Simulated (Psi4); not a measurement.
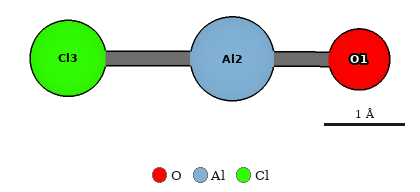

The starting structure (ball-and-stick view, seen on its broad side; atoms are numbered from 1 in the order of the input). Sticks mark near contacts.

AlClO: geometry relaxation

AlClO, SMILES [O]=[Al][Cl], computed with PBE0/def2-TZVP, RKS, dispersion D4 (Psi4 1.11).

The geometry comes from this level: own PBE0/def2-TZVP.

The input (job.in)
```
memory 3300 mb

molecule geom {
  0 1
  O      0.161080     1.738200     0.216050
  Al     0.033570     0.167260    -0.009780
  Cl    -0.126720    -1.864470    -0.300890
  symmetry c1
}

set basis def2-TZVP
set scf_type df
set geom_maxiter 50
set max_force_g_convergence 0.0002

energy_value, wavefunction = opt("pbe0-d4", return_wfn=True)
print_variables()
```

Hardware: 2 threads of Intel Xeon @ 2.50GHz (Skylake/Cascade Lake), 176 GiB of memory available, shared host.

Launched with:
```bash
psi4 -n 2 job.in job.out
```

Output
```
Psi4 1.11 release

gradient() will perform analytic gradient computation.

   => Loading Basis Set <=

    Name: DEF2-TZVP
    Role: ORBITAL
    Keyword: BASIS

   => PBE0-D4(BJ,EEQ)ATM: Empirical Dispersion <=

        a1 =       0.400856
        a2 =       5.029288
       alp =      16.000000
        s6 =       1.000000
        s8 =       1.200655
        s9 =       1.000000
        ga =       3.000000
        gc =       2.000000
        wf =       6.000000

         ---------------------------------------------------------
                                   SCF
                              RKS Reference
                        2 Threads,   3147 MiB Core
         ---------------------------------------------------------

  ==> Geometry <==

    Molecular point group: c1
    Full point group: Cs

    Geometry (in Angstrom), charge = 0, multiplicity = 1:

       Center              X                  Y                   Z               Mass
    ------------   -----------------  -----------------  -----------------  -----------------
         O            0.232743060072     2.176676983725     0.000000000000    15.994914619570
         AL           0.061937759095     0.593662131692     0.000000000000    26.981538530000
         CL          -0.154248166409    -1.453684530384    -0.000000000000    34.968852682000

  Running in c1 symmetry.

  Rotational constants: A = 251053.35275  B =      0.10471  C =      0.10471 [cm^-1]
  Rotational constants: A = 7526390170.89841  B =   3139.19686  C =   3139.19555 [MHz]
  Nuclear repulsion =  111.083229478538783

  Charge       = 0
  Multiplicity = 1
  Electrons    = 38
  Nalpha       = 19
  Nbeta        = 19

  ==> Algorithm <==

  SCF Algorithm Type is DF.
  DIIS enabled.
  MOM disabled.
  Fractional occupation disabled.
  Guess Type is SAD.
  Energy threshold   = 1.00e-08
  Density threshold  = 1.00e-08
  Integral threshold = 1.00e-12

  ==> Primary Basis <==

  Basis Set: DEF2-TZVP
    Blend: DEF2-TZVP
    Number of shells: 37
    Number of basis functions: 105
    Number of Cartesian functions: 120
    Spherical Harmonics?: true
    Max angular momentum: 3

  ==> DFT Potential <==

   => LibXC <=

    Version 7.1.2

   => Composite Functional: PBE0-D4BJEEQATM <=

    PBE0-d4bjeeqatm Hyb-GGA Exchange-Correlation Functional

    Deriv               =              1
    GGA                 =           TRUE
    Meta                =          FALSE

    Exchange Hybrid     =           TRUE
    MP2 Hybrid          =          FALSE

   => Exchange Functionals <=

    0.7500   Perdew, Burke & Ernzerhof

   => Exact (HF) Exchange <=

    0.2500               HF

   => Correlation Functionals <=

    1.0000   Perdew, Burke & Ernzerhof

   => LibXC Density Thresholds  <==

    XC_HYB_GGA_XC_PBEH:  1.00E-15

   => Molecular Quadrature <=

    Radial Scheme          =       TREUTLER
    Pruning Scheme         =           NONE
    Nuclear Scheme         =       TREUTLER

    Blocking Scheme        =         OCTREE
    BS radius alpha        =              1
    Pruning alpha          =              1
    Radial Points          =             75
    Spherical Points       =            302
    Total Points           =          64787
    Total Blocks           =            578
    Max Points             =            256
    Max Functions          =             98
    Weights Tolerance      =       1.00E-15

   => Loading Basis Set <=

    Name: (DEF2-TZVP AUX)
    Role: JKFIT
    Keyword: DF_BASIS_SCF

  ==> Integral Setup <==

  DFHelper Memory: AOs need 0.029 GiB; user supplied 2.159 GiB.
  SCF_SUBTYPE=INCORE selected. In-core MEM_DF algorithm will be used.
  Using in-core AOs.

  ==> MemDFJK: Density-Fitted J/K Matrices <==

    J tasked:                   Yes
    K tasked:                   Yes
    wK tasked:                   No
    Memory [MiB]:              2210
    Algorithm:                 Core
    Schwarz Cutoff:           1E-12
    Mask sparsity (%):       4.8798
    Fitting Condition:        1E-10

   => Auxiliary Basis Set <=

  Basis Set: (DEF2-TZVP AUX)
    Blend: DEF2-UNIVERSAL-JKFIT
    Number of shells: 101
    Number of basis functions: 333
    Number of Cartesian functions: 403
    Spherical Harmonics?: true
    Max angular momentum: 4

  Cached 100.0% of DFT collocation blocks in 0.146 [GiB].

  Minimum eigenvalue in the overlap matrix is 3.9771747661E-03.
  Reciprocal condition number of the overlap matrix is 9.5344871749E-04.
    Using symmetric orthogonalization.

  ==> Pre-Iterations <==

  SCF Guess: Superposition of Atomic Densities via on-the-fly atomic UHF (no occupation information).

   -------------------------
    Irrep   Nso     Nmo
   -------------------------
     A        105     105
   -------------------------
    Total     105     105
   -------------------------

  ==> Iterations <==

                           Total Energy        Delta E     RMS |[F,P]|

   @DF-RKS iter SAD:  -777.01281227831657   -7.77013e+02   0.00000e+00
   @DF-RKS iter   1:  -777.20512857371079   -1.92316e-01   9.57225e-03 ADIIS/DIIS
   @DF-RKS iter   2:  -771.57177157260423    5.63336e+00   2.29786e-02 ADIIS/DIIS
   @DF-RKS iter   3:  -777.54040092009291   -5.96863e+00   3.25372e-03 ADIIS/DIIS
   @DF-RKS iter   4:  -777.60169683483173   -6.12959e-02   1.58268e-03 ADIIS/DIIS
   @DF-RKS iter   5:  -777.61161035237603   -9.91352e-03   3.79097e-04 ADIIS/DIIS
   @DF-RKS iter   6:  -777.61209799362291   -4.87641e-04   1.89424e-04 ADIIS/DIIS
   @DF-RKS iter   7:  -777.61225394047381   -1.55947e-04   9.21570e-05 DIIS
   @DF-RKS iter   8:  -777.61227868905689   -2.47486e-05   5.69047e-05 DIIS
   @DF-RKS iter   9:  -777.61229119356972   -1.25045e-05   2.41919e-05 DIIS
   @DF-RKS iter  10:  -777.61229399975844   -2.80619e-06   5.58870e-07 DIIS
   @DF-RKS iter  11:  -777.61229400177092   -2.01248e-09   2.26694e-07 DIIS
   @DF-RKS iter  12:  -777.61229400204229   -2.71370e-10   1.61819e-08 DIIS
   @DF-RKS iter  13:  -777.61229400204434   -2.04636e-12   4.28654e-09 DIIS
  Energy and wave function converged.

  ==> Post-Iterations <==

   Electrons on quadrature grid:
      Ntotal   =   38.0000026293 ; deviation = 2.629e-06

    Orbital Energies [Eh]
    ---------------------

    Doubly Occupied:

       1A   -101.747063     2A    -56.196336     3A    -19.153197
       4A     -9.574120     5A     -7.305094     6A     -7.301318
       7A     -7.301318     8A     -4.229926     9A     -2.761475
      10A     -2.761475    11A     -2.754516    12A     -0.896210
      13A     -0.884103    14A     -0.472759    15A     -0.399008
      16A     -0.399008    17A     -0.331999    18A     -0.290164
      19A     -0.290164

    Virtual:

      20A     -0.095581    21A     -0.025722    22A     -0.025721
      23A      0.081388    24A      0.120393    25A      0.140219
      26A      0.140220    27A      0.167943    28A      0.167943
      29A      0.216339    30A      0.265521    31A      0.265522
      32A      0.344065    33A      0.344065    34A      0.374844
      35A      0.388553    36A      0.394151    37A      0.394152
      38A      0.541688    39A      0.541690    40A      0.584096
      41A      0.634227    42A      0.646735    43A      0.646735
      44A      0.704838    45A      0.704838    46A      0.730680
      47A      0.730680    48A      0.756507    49A      0.756508
      50A      0.758513    51A      0.758513    52A      0.843661
      53A      0.965760    54A      1.044894    55A      1.094546
      56A      1.094546    57A      1.332347    58A      1.662944
      59A      1.662948    60A      1.758138    61A      1.758153
      62A      1.811988    63A      1.811988    64A      1.878767
      65A      1.878767    66A      1.884351    67A      1.972880
      68A      2.049086    69A      2.049086    70A      2.050961
      71A      2.050965    72A      2.121717    73A      2.121720
      74A      2.205491    75A      2.207887    76A      2.207887
      77A      2.489442    78A      2.489446    79A      2.629995
      80A      2.975479    81A      2.978821    82A      2.978843
      83A      3.147126    84A      3.801078    85A      5.216619
      86A      5.216619    87A      5.227308    88A      5.227309
      89A      5.235750    90A      5.235750    91A      5.400659
      92A      6.374196    93A      6.374326    94A      6.695004
      95A      6.695006    96A      6.854278    97A      7.175355
      98A      9.190766    99A      9.190766   100A     10.059956
     101A     10.746307   102A     10.746308   103A     11.183624
     104A     25.006074   105A     43.645873

    Final Occupation by Irrep:
              A
    DOCC [    19 ]
    NA   [    19 ]
    NB   [    19 ]

  @DF-RKS Final Energy:  -777.61229400204434

   => Energetics <=

    Nuclear Repulsion Energy =            111.0832294785387830
    One-Electron Energy =               -1297.7313751204915206
    Two-Electron Energy =                 450.7585211071026379
    DFT Exchange-Correlation Energy =     -41.7207713274801080
    Empirical Dispersion Energy =          -0.0018981397140870
    VV10 Nonlocal Energy =                  0.0000000000000000
    Total Energy =                       -777.6122940020443366

Computation Completed

Properties will be evaluated at   0.000000,   0.000000,   0.000000 [a0]

Properties computed using the SCF density matrix

 Multipole Moments:

 ------------------------------------------------------------------------------------
     Multipole            Electronic (a.u.)      Nuclear  (a.u.)        Total (a.u.)
 ------------------------------------------------------------------------------------

 L = 1.  Multiply by 2.5417464519 to convert [e a0] to [Debye]
 Dipole X            :         -0.2551623            0.0848799           -0.1702824
 Dipole Y            :         -2.3513139            0.7906360           -1.5606779
 Dipole Z            :         -0.0000000            0.0000000           -0.0000000
 Magnitude           :                                                    1.5699400

 ------------------------------------------------------------------------------------

	total time  =          5 seconds =       0.08 minutes

         ------------------------------------------------------------
                                   SCF GRAD
         ------------------------------------------------------------

  ==> Geometry <==

    Molecular point group: c1
    Full point group: Cs

    Geometry (in Angstrom), charge = 0, multiplicity = 1:

       Center              X                  Y                   Z               Mass
    ------------   -----------------  -----------------  -----------------  -----------------
         O            0.232743060072     2.176676983725     0.000000000000    15.994914619570
         AL           0.061937759095     0.593662131692     0.000000000000    26.981538530000
         CL          -0.154248166409    -1.453684530384    -0.000000000000    34.968852682000

  Nuclear repulsion =  111.083229478538783

  ==> Basis Set <==

  Basis Set: DEF2-TZVP
    Blend: DEF2-TZVP
    Number of shells: 37
    Number of basis functions: 105
    Number of Cartesian functions: 120
    Spherical Harmonics?: true
    Max angular momentum: 3

  ==> DFJKGrad: Density-Fitted SCF Gradients <==

    Gradient:                    1
    J tasked:                  Yes
    K tasked:                  Yes
    wK tasked:                  No
    Integrals threads:           2
    Memory [MiB]:             2360
    Schwarz Cutoff:          1E-12
    Fitting Condition:       1E-10

   => Auxiliary Basis Set <=

  Basis Set: (DEF2-TZVP AUX)
    Blend: DEF2-UNIVERSAL-JKFIT
    Number of shells: 101
    Number of basis functions: 333
    Number of Cartesian functions: 403
    Spherical Harmonics?: true
    Max angular momentum: 4

  ==> DFT Potential <==

   => LibXC <=

    Version 7.1.2

   => Composite Functional: PBE0-D4BJEEQATM <=

    PBE0-d4bjeeqatm Hyb-GGA Exchange-Correlation Functional

    Deriv               =              1
    GGA                 =           TRUE
    Meta                =          FALSE

    Exchange Hybrid     =           TRUE
    MP2 Hybrid          =          FALSE

   => Exchange Functionals <=

    0.7500   Perdew, Burke & Ernzerhof

   => Exact (HF) Exchange <=

    0.2500               HF

   => Correlation Functionals <=

    1.0000   Perdew, Burke & Ernzerhof

   => LibXC Density Thresholds  <==

    XC_HYB_GGA_XC_PBEH:  1.00E-15

   => Molecular Quadrature <=

    Radial Scheme          =       TREUTLER
    Pruning Scheme         =           NONE
    Nuclear Scheme         =       TREUTLER

    Blocking Scheme        =         OCTREE
    BS radius alpha        =              1
    Pruning alpha          =              1
    Radial Points          =             75
    Spherical Points       =            302
    Total Points           =          64787
    Total Blocks           =            578
    Max Points             =            256
    Max Functions          =             98
    Weights Tolerance      =       1.00E-15

  -Total Gradient:
     Atom            X                  Y                   Z
    ------   -----------------  -----------------  -----------------
       1        0.000037182926    -0.000042061732     0.000000000000
       2       -0.000066245179     0.000098856088    -0.000000000000
       3        0.000024346475    -0.000078245261     0.000000000000

	total time  =          1 seconds =       0.02 minutes

    			-----------------------------------------

    			 OPTKING 3.0: for geometry optimizations

    			        with contributions from

    			-----------------------------------------

	                            ===> Fragment 1 <==

	 Z (Atomic Numbers)          Masses                          Geom
	       8.000000            15.994915          0.43982064  4.11332336  0.00000000
	      13.000000            26.981539          0.11704540  1.12185884  0.00000000
	      17.000000            34.968853         -0.29148679 -2.74706564 -0.00000000

	 - Coordinate -           - BOHR/RAD -       - ANG/DEG -
	 R(1,2)           =         3.008828           1.592203
	 R(2,3)           =         3.890434           2.058729
	 L(1,2,3)         =         3.139313         179.869392
	 l(1,2,3)         =         3.141593         180.000000

	        --- Internal Coordinate Step in ANG or DEG, aJ/ANG or AJ/DEG ---
	-------------------------------------------------------------------------------
	           Coordinate      Previous         Force          Change          New
	           ----------      --------        ------          ------        ------
	               R(1,2)       1.59220        0.00025        0.00003       1.59223
	               R(2,3)       2.05873       -0.00056       -0.00013       2.05860
	             L(1,2,3)     179.86939        0.00001        0.02935     179.89875
	             l(1,2,3)     180.00000       -0.00000       -0.00000     180.00000
	-------------------------------------------------------------------------------

	                                 ==> Convergence Check <==

	Measures of convergence in internal coordinates in au.

	Criteria marked as inactive (o), active & met (*), and active & unmet ( ).

	----------------------------------------------------------------------------------------------~
	   Step    Total Energy     Delta E     Max Force     RMS Force      Max Disp      RMS Disp   ~
	----------------------------------------------------------------------------------------------~
	  Convergence Criteria              o    2.00e-04 *             o             o             o~
	----------------------------------------------------------------------------------------------~
	     1    -777.61229400   -7.78e+02 o    1.28e-04 *    7.41e-05 o    5.12e-04 o    2.84e-04 o  ~
	----------------------------------------------------------------------------------------------

Next Geometry in Ang
	Fragment 1 (Ang)

	    O   0.2325698437   2.1766743944  -0.0000000000
	   Al   0.0622355308   0.5935779711   0.0000000000
	   Cl  -0.1543727217  -1.4535977804  -0.0000000000

    Final optimized geometry and variables:
    Molecular point group: c1
    Full point group: Cs

    Geometry (in Angstrom), charge = 0, multiplicity = 1:

    O            0.232743060072     2.176676983725     0.000000000000
    AL           0.061937759095     0.593662131692     0.000000000000
    CL          -0.154248166409    -1.453684530384    -0.000000000000

  Variable Map:
  ----------------------------------------------------------------------------
  "CURRENT ENERGY"                                  =>    -777.612294002044
  "CURRENT REFERENCE ENERGY"                        =>    -777.612294002044
  "DD SOLVATION ENERGY"                             =>       0.000000000000
  "DFT FUNCTIONAL TOTAL ENERGY"                     =>    -777.610395862330
  "DFT TOTAL ENERGY"                                =>    -777.612294002044
  "DFT VV10 ENERGY"                                 =>       0.000000000000
  "DFT XC ENERGY"                                   =>     -41.720771327480
  "DISPERSION CORRECTION ENERGY"                    =>      -0.001898139714
  "GRID ELECTRONS ALPHA"                            =>      19.000001314668
  "GRID ELECTRONS BETA"                             =>      19.000001314668
  "GRID ELECTRONS TOTAL"                            =>      38.000002629336
  "NUCLEAR REPULSION ENERGY"                        =>     111.083229478539
  "ONE-ELECTRON ENERGY"                             =>   -1297.731375120492
  "OPTIMIZATION ITERATIONS"                         =>       1.000000000000
  "PBE0-D4(BJ,EEQ)ATM DISPERSION CORRECTION ENERGY" =>      -0.001898139714
  "PCM POLARIZATION ENERGY"                         =>       0.000000000000
  "PE ENERGY"                                       =>       0.000000000000
  "SCF ITERATION ENERGY"                            =>    -777.612294002044
  "SCF ITERATIONS"                                  =>      13.000000000000
  "SCF TOTAL ENERGY"                                =>    -777.612294002044
  "TWO-ELECTRON ENERGY"                             =>     450.758521107103
  "XC GRID RADIAL POINTS"                           =>      75.000000000000
  "XC GRID SPHERICAL POINTS"                        =>     302.000000000000
  "XC GRID TOTAL POINTS"                            =>   64787.000000000000

  Array Variable Map:
  ----------------------------------------------------------------------------
  "-D GRADIENT"                                     =>       0.000018018324 ... -0.000000000000 3 by 3
  "CURRENT DIPOLE"                                  =>      -0.170282381147 ... -0.000000000000 1 by 3
  "CURRENT GRADIENT"                                =>       0.000037182926 ... 0.000000000000 3 by 3
  "DFT TOTAL GRADIENT"                              =>       0.000037182926 ... 0.000000000000 3 by 3
  "DISPERSION CORRECTION GRADIENT"                  =>       0.000018018324 ... -0.000000000000 3 by 3
  "PBE0-D4(BJ,EEQ)ATM DISPERSION CORRECTION GRADIENT" =>       0.000018018324 ... -0.000000000000 3 by 3
  "SCF DIPOLE"                                      =>      -0.170282381147 ... -0.000000000000 1 by 3
  "SCF TOTAL ENERGIES"                              =>    -777.012812278317 ... -777.612294002044 1 by 14
  "SCF TOTAL GRADIENT"                              =>       0.000037182926 ... 0.000000000000 3 by 3

    Psi4 run time: 0:00:07.15
```

Standard output
```
Optimizer: Optimization complete!
```

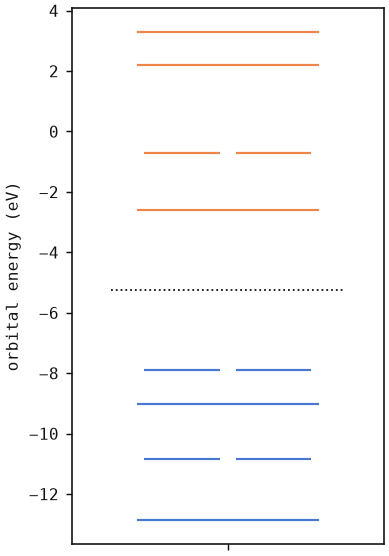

Orbital energies near the frontier; the dotted line parts filled from empty levels, and levels within 0.02 eV of each other stand side by side. Highest filled −7.90 eV, lowest empty −2.60 eV, 5.30 eV apart.

Summary

```csv
quantity,value
outcome,converged
total energy,−777.612294 hartree
dispersion energy,−0.001898 hartree
basis functions,105
HOMO,−7.90 eV
LUMO,−2.60 eV
dipole moment,3.99 D
wall time,9 s (CPU time 18 s)
peak memory,0.41 GiB
```
